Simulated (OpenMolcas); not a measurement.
**CH2F2S (SMILES FC(F)S): a chain of runs**

Aim: a series of 17 runs (UHF/ANO-L-VDZP, CASSCF(6,5)/ANO-L-VDZP, MC-PDFT[tOPBE](6,5)/ANO-L-VDZP, CASPT2(6,5)/ANO-L-VDZP, CASPT2[IPEA 0](6,5)/ANO-L-VDZP, MC-PDFT[tPBE](6,5)/ANO-L-VDZP, PC-NEVPT2(6,5)/ANO-L-VDZP, SC-NEVPT2(5,5)/ANO-L-VDZP, and more) of CH2F2S. 

The results are computed with OpenMolcas 26.06.

1 further run of the same task is left out (it didn't finish).

**1. The molecule**

CH2F2S: 6 atoms, total charge 0, spin state singlet. SMILES: `FC(F)S`. The coordinates come from a GFN2-xTB relaxation. This is one conformer, not always the lowest.

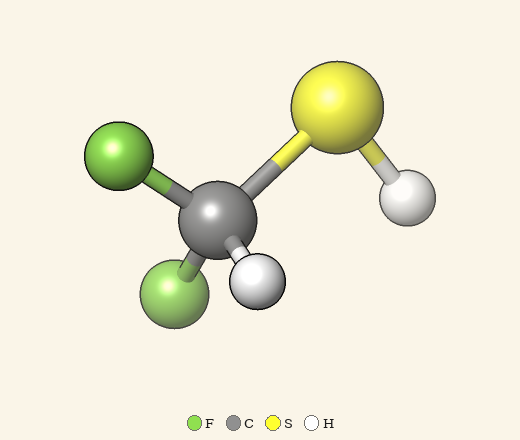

Viewed from a chosen angle; fluorine green, carbon grey, sulfur yellow, hydrogen white.

**2. A single-point energy at UHF/ANO-L-VDZP (scramble 0.25) (run 1)**

step1.inp reads:

```
* CH2F2S Hartree-Fock
>>> EXPORT MOLCAS_PRINT=2
&GATEWAY
Coord
6
angstrom
F        1.040300      -0.600860       1.185240
C        0.389560      -0.226250       0.081340
F       -0.140920      -1.330530      -0.472970
S       -0.928750       0.976240       0.527530
H        1.104920       0.215090      -0.628620
H       -1.465100       0.966310      -0.692510
Basis=ANO-L-VDZP
Group=NoSym
&SEWARD
&SCF
UHF
Scramble=0.25
PrOrbitals=1 2
```

On the command line:

```sh
$ export MOLCAS_MEM=1860
$ pymolcas step1.inp > step1.log
```

The program printed (excerpt; [...] marks lines left out):

```text
--- Start Module: gateway ---
[...]
--- Stop Module: gateway /rc=_RC_ALL_IS_WELL_ ---
--- Start Module: seward ---
[...]
      Basis functions           70
--- Stop Module: seward /rc=_RC_ALL_IS_WELL_ ---
[...]
--- Start Module: scf ---
[...]
       Convergence after  15 Iterations
[...]
::    Total SCF energy                               -635.5282357850
[...]
      Total spin, S                                     0.0000000002
[...]
      Total electronic charge=   42.000000
      Total            charge=   -0.000000
[...]
      Dipole Moment (debye):
      Origin of the operator (angstrom)=   -0.0988   -0.0834    0.3577
                   X=  3.2307E-02               Y=  1.5521E+00               Z= -1.7142E+00           Total=  2.3127E+00
      Quadrupole Moment (debye*angstrom):
[...]
--- Stop Module: scf /rc=_RC_ALL_IS_WELL_ ---
[...]
```

Wall time 10 s (1 thread of Arm Neoverse V1, shared host); peak memory 0.41 GiB.

**3. The excited states at CASSCF(6,5)/ANO-L-VDZP (2 states averaged) (run 2)**

step2.input reads:

```
* CH2F2S CASSCF
>>> EXPORT MOLCAS_PRINT=2

&GATEWAY
 Coord
 6
 angstrom
 F        1.040300      -0.600860       1.185240
 C        0.389560      -0.226250       0.081340
 F       -0.140920      -1.330530      -0.472970
 S       -0.928750       0.976240       0.527530
 H        1.104920       0.215090      -0.628620
 H       -1.465100       0.966310      -0.692510
 Basis = ANO-L-VDZP
 Group = NoSym

&SEWARD

&RASSCF
 FileOrb = $CurrDir/step1.UnaOrb
 Spin = 1
 Nactel = 6 0 0
 Inactive = 18
 Ras2 = 5
 CIRoot = 2 2 1
 OrbListing = Few
 OrbAppear = Compact
```

On the command line:

```sh
$ export MOLCAS_MEM=1860
$ pymolcas step2.input > step2.log
```

The program printed (excerpt; [...] marks lines left out):

```text
--- Start Module: gateway ---
[...]
--- Stop Module: gateway /rc=_RC_ALL_IS_WELL_ ---
--- Start Module: seward ---
[...]
      Basis functions           70
--- Stop Module: seward /rc=_RC_ALL_IS_WELL_ ---
[...]
--- Start Module: rasscf ---
[...]
      Number of active orbitals                  5
[...]
      Spin quantum number                      0.0
[...]
      Active orbitals                            5
[...]
      Number of CSFs                            50
[...]
      Number of root(s) required                 2
[...]
      Convergence after 27 iterations
[...]
      printout of CI-coefficients larger than  0.05 for root  1
      energy=    -635.551258
      conf/sym  11111     Coeff  Weight
             1  22200  -0.98868 0.97748
             3  22020   0.05414 0.00293
             5  220ud  -0.07062 0.00499
             6  22002   0.06775 0.00459
            24  202ud   0.05107 0.00261
[...]
      Natural orbitals and occupation numbers for root  1
      sym 1:   1.998788   1.986104   1.973765   0.014625   0.026718
      Natural orbitals and occupation numbers for root  2
      sym 1:   1.000166   1.992928   1.975152   0.999651   0.032104
      ************************************************************************************************************************
      *                                                    Final results                                                     *
[...]
::    RASSCF root number  1 Total energy:   -635.55125759
::    RASSCF root number  2 Total energy:   -635.33460350
[...]
      Total electronic charge=   42.000000
      Total            charge=   -0.000000
[...]
      Dipole Moment (debye):
      Origin of the operator (angstrom)=   -0.0988   -0.0834    0.3577
                   X=  4.2764E-02               Y=  1.5162E+00               Z= -1.4522E+00           Total=  2.0999E+00
      Quadrupole Moment (debye*angstrom):
[...]
--- Stop Module: rasscf /rc=_RC_ALL_IS_WELL_ ---
[...]
```

It took 14 s on 1 thread of Arm Neoverse V1, shared host; peak memory 0.41 GiB.

Runs 3 to 11 aren't shown in full; the table further down has their settings and results.

**4. The excited states at RASSCF(6,5)/ANO-L-VDZP (2 states averaged) (run 12)**

step12.inp reads:

```
&GATEWAY
  COORD
  6
  angstrom
  F        1.040300      -0.600860       1.185240
  C        0.389560      -0.226250       0.081340
  F       -0.140920      -1.330530      -0.472970
  S       -0.928750       0.976240       0.527530
  H        1.104920       0.215090      -0.628620
  H       -1.465100       0.966310      -0.692510
  BASIS
  ANO-L-VDZP
  GROUP
  NoSym

&SEWARD

&RASSCF
  FILEORB
  $CurrDir/step2.RasOrb
  SPIN
  1
  NACTEL
  6 2 0
  INACTIVE
  18
  RAS1
  2
  RAS2
  3
  CIROOT
  2 2 1
  ORBLISTING
  Few
  ORBAPPEAR
  Compact
```

On the command line:

```sh
$ export MOLCAS_MEM=1860
$ pymolcas step12.inp > step12.log
```

The program printed (excerpt; [...] marks lines left out):

```text
--- Start Module: gateway ---
[...]
--- Stop Module: gateway /rc=_RC_ALL_IS_WELL_ ---
--- Start Module: seward ---
[...]
      Basis functions           70
--- Stop Module: seward /rc=_RC_ALL_IS_WELL_ ---
[...]
--- Start Module: rasscf ---
[...]
      Number of active orbitals                  5
[...]
      Spin quantum number                      0.0
[...]
      Active orbitals                            5
[...]
      Number of CSFs                            43
[...]
      Number of root(s) required                 2
[...]
      Convergence after 92 iterations
[...]
      printout of CI-coefficients larger than  0.05 for root  1
      energy=    -635.551188
      conf/sym  11111     Coeff  Weight
             1  22200  -0.91846 0.84357
             4  2u2d0   0.26036 0.06779
             5  2u20d   0.26963 0.07270
             9  220ud  -0.06229 0.00388
            10  22002   0.07338 0.00539
[...]
      Natural orbitals and occupation numbers for root  1
      sym 1:   1.999031   1.986112   1.973707   0.014588   0.026562
      Natural orbitals and occupation numbers for root  2
      sym 1:   1.000335   1.993093   1.975092   0.999487   0.031993
      ************************************************************************************************************************
      *                                                    Final results                                                     *
[...]
::    RASSCF root number  1 Total energy:   -635.55118796
::    RASSCF root number  2 Total energy:   -635.33460415
[...]
      Total electronic charge=   42.000000
      Total            charge=   -0.000000
[...]
      Dipole Moment (debye):
      Origin of the operator (angstrom)=   -0.0988   -0.0834    0.3577
                   X=  4.5051E-02               Y=  1.5155E+00               Z= -1.4500E+00           Total=  2.0979E+00
      Quadrupole Moment (debye*angstrom):
[...]
--- Stop Module: rasscf /rc=_RC_ALL_IS_WELL_ ---
[...]
```

Wall time 23 s (1 thread of Arm Neoverse V1, shared host); peak memory 0.41 GiB.

Runs 13 to 16 aren't shown in full; the table further down has their settings and results.

**5. An optimisation with harmonic vibrations at CASSCF(6,5)/ANO-L-VDZP (run 17)**

step17.inp reads:

```
&GATEWAY
Coord
6
angstrom
F        1.040300      -0.600860       1.185240
C        0.389560      -0.226250       0.081340
F       -0.140920      -1.330530      -0.472970
S       -0.928750       0.976240       0.527530
H        1.104920       0.215090      -0.628620
H       -1.465100       0.966310      -0.692510
Basis=ANO-L-VDZP
Group=NoSym
>>> COPY $CurrDir/step2.RasOrb $Project.RasOrb
>>> EXPORT MOLCAS_MAXITER=40
>>> Do While
&SEWARD
&RASSCF
FileOrb=$Project.RasOrb
Spin=1
Nactel=6 0 0
Inactive=18
Ras2=5
OrbListing=Nothing
OrbAppear=Compact
&SLAPAF
>>> EndDo
>>> COPY $Project.Opt.xyz $CurrDir/final.xyz
>>> COPY $Project.slapaf.h5 $CurrDir/final.slapaf.h5
&MCKINLEY
&MCLR
Thermochemistry
1
1.0
298.15
End of PT
```

On the command line:

```sh
$ export MOLCAS_MEM=1860
$ pymolcas step17.inp > step17.log
```

The program printed (excerpt; [...] marks lines left out):

```text
--- Start Module: gateway ---
[...]
      Basis functions           70
[...]
      Number of active orbitals                  5
[...]
      Spin quantum number                      0.0
[...]
      Active orbitals                            5
[...]
      Number of CSFs                            50
[...]
      Number of root(s) required                 1
[...]
      Convergence after 26 iterations
[...]
      printout of CI-coefficients larger than  0.05 for root  1
      energy=    -635.564438
      conf/sym  11111     Coeff  Weight
             1  22200  -0.98616 0.97251
             3  22020   0.10723 0.01150
            26  20202   0.08279 0.00685
      Natural orbitals and occupation numbers for root  1
      sym 1:   1.996524   1.978384   1.969746   0.032824   0.022523
      ************************************************************************************************************************
      *                                                    Final results                                                     *
[...]
::    RASSCF root number  1 Total energy:   -635.56443767
[...]
      Convergence after  4 iterations
[...]
      Natural orbitals and occupation numbers for root  1
      sym 1:   1.996619   1.976494   1.968824   0.033711   0.024352
      ************************************************************************************************************************
      *                                                    Final results                                                     *
[...]
::    RASSCF root number  1 Total energy:   -635.56533669
[...]
      Total electronic charge=   42.000000
      Total            charge=   -0.000000
[...]
      Dipole Moment (debye):
      Origin of the operator (angstrom)=   -0.1039   -0.1071    0.3722
                   X= -1.6939E-02               Y=  1.6403E+00               Z= -1.7479E+00           Total=  2.3971E+00
      Quadrupole Moment (debye*angstrom):
[...]
--- Start Module: mckinley ---
[...]
     Frequency:        i0.89      0.05      0.07      0.12      1.41      2.71
[...]
     Frequency:       207.25    332.99    404.33    610.18    770.44    945.53
[...]
        Frequency:         1428.53 cm-1
      ---------------------------------
[...]
        Frequency:         1484.20 cm-1
      ---------------------------------
[...]
        Frequency:         2647.32 cm-1
      ---------------------------------
[...]
        Frequency:         3357.15 cm-1
      ---------------------------------
[...]
```

It took 15 min on 1 thread of Arm Neoverse V1, shared host; peak memory 0.49 GiB.

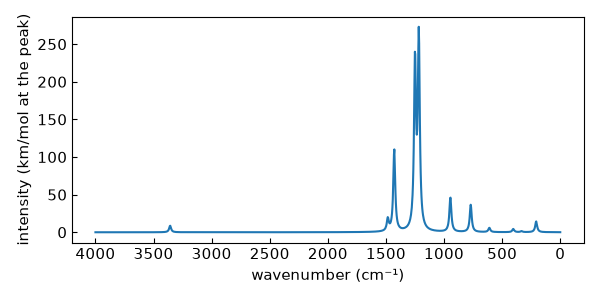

Harmonic infrared spectrum, unscaled, lines broadened by 10 cm⁻¹.

**6. Overview of the runs**

```csv
run,level,starting guess,task,partner,energy (Eh),dipole moment (D) of the reference,wall time
1,UHF/ANO-L-VDZP (scramble 0.25),–,energy,base,-635.528236,2.31,10 s
2,"CASSCF(6,5)/ANO-L-VDZP (2 states averaged)",orbitals of step 1,excited,base,-635.551258,2.30,14 s
3,"CASSCF(6,5)/ANO-L-VDZP (2 states averaged)",orbitals of step 2,excited,base,-635.551257,2.30,9.9 s
4,"MC-PDFT[tOPBE](6,5)/ANO-L-VDZP (2 states averaged)",orbitals of step 2,excited,base,-637.113543,–,11 s
5,"CASPT2(6,5)/ANO-L-VDZP (ipea shift 0.25 Eh, pt2 variant SS, 2 states averaged, sigma1 shift 0.2)",orbitals of step 2,excited,triplet,-635.991122,2.30,15 s
6,"CASPT2[IPEA 0](6,5)/ANO-L-VDZP (ipea shift 0 Eh, pt2 variant XDW, 2 states averaged, sigma1 shift 0.2)",orbitals of step 2,excited,base,-636.198094,2.30,11 s
7,"MC-PDFT[tPBE](6,5)/ANO-L-VDZP",orbitals of step 2,gradient,base,-636.845196,2.32,47 s
8,"CASSCF(6,5)/ANO-L-VDZP (2 states averaged, root 2)",orbitals of step 2,optimise,base,timeout,–,25 min
9,"CASSCF(6,5)/ANO-L-VDZP (2 states averaged, root 1)",orbitals of step 2,gradient,base,-635.551257,2.30,40 s
10,"PC-NEVPT2(6,5)/ANO-L-VDZP (pt2 variant QD-PC-NEVPT2, 2 states averaged)",orbitals of step 2,excited,base,-636.183467,2.30,10 s
11,"SC-NEVPT2(5,5)/ANO-L-VDZP (pt2 variant SC-NEVPT2)",orbitals of step 2,energy,cation,-635.802913,–,11 s
12,"RASSCF(6,5)/ANO-L-VDZP (2 states averaged)",orbitals of step 2,excited,base,-635.551188,2.30,23 s
13,"CASPT2[IPEA 0.15](6,5)/ANO-L-VDZP (ipea shift 0.15 Eh, pt2 variant XDW, 2 states averaged, weight exponent 100)",orbitals of step 2,excited,base,-636.191893,2.30,11 s
14,"MC-PDFT[ftrevPBE](6,5)/ANO-L-VDZP (2 states averaged)",orbitals of step 2,excited,base,-637.264794,2.30,11 s
15,"CASSCF(6,5)/ANO-L-VDZP (valence bond yes)",orbitals of step 2,energy,base,-635.564438,2.32,12 s
16,"CASPT2(6,5)/ANO-L-VDZP (casscf solver Tight, ipea shift 0.25 Eh, pt2 variant SS, 2 states averaged)",orbitals of step 2,excited,base,-636.191449,2.30,11 s
17,"CASSCF(6,5)/ANO-L-VDZP",orbitals of step 2,frequencies,base,-635.565337,2.40,15 min
```

**7. Summary of results**

```
                                                                                           quantity             value
                                                       run 17, CASSCF(6,5)/ANO-L-VDZP: total energy     -635.56534 Eh
                                     run 17, CASSCF(6,5)/ANO-L-VDZP: dipole moment (CASSCF density)            2.40 D
                                         run 17, CASSCF(6,5)/ANO-L-VDZP: lowest harmonic wavenumber          207 cm⁻¹
                                        run 17, CASSCF(6,5)/ANO-L-VDZP: highest harmonic wavenumber         3357 cm⁻¹
                                                  run 17, CASSCF(6,5)/ANO-L-VDZP: zero-point energy       87.7 kJ/mol
run 17, CASSCF(6,5)/ANO-L-VDZP: ideal-gas entropy at 298.15 K and 1 atm (symmetry number 1 as used)  69.5 cal/(mol K)
```

All runs together took 44 min, the longest 25 min. 1 of the 17 runs did not end normally.
